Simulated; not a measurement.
# Electron bands of BiBr₃ bilayer

BiBr₃ bilayer, a = 7.153 Å in the plane. These bands were taken from a PBE calculation by the program (a plane-wave cutoff of 420 eV and 12 × 12 × 1 k-points). Zero is the top of the valence band.

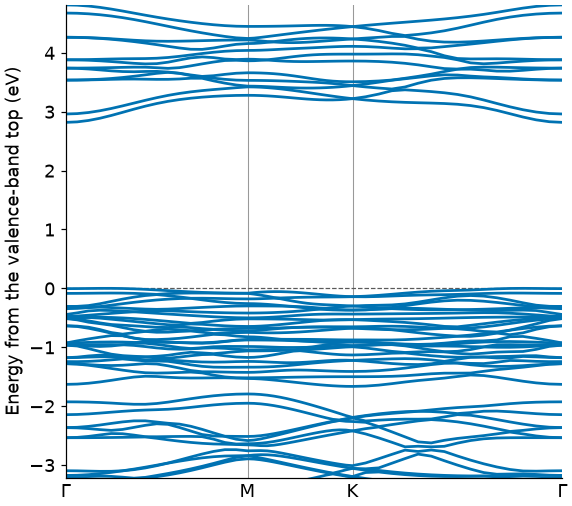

**Where on the path is the highest filled state?** Between Γ and K (about 19 % of the way from Γ).

**Where does the lowest empty state lie?** At Γ.

**Is the gap on this path direct, and how large is it?** It is indirect, but only by 5 meV: 2.82 eV.

Gaps from PBE tend to fall short of measured ones, often by a third or more. Spin–orbit coupling is left out.

The run (SCF, bands and DOS, PBE-D3(BJ), BiBr3, 16 atoms, k-mesh 12×12×1, cutoff 420 eV) took 3.7 min on 4 threads of Arm Neoverse V1, shared host.
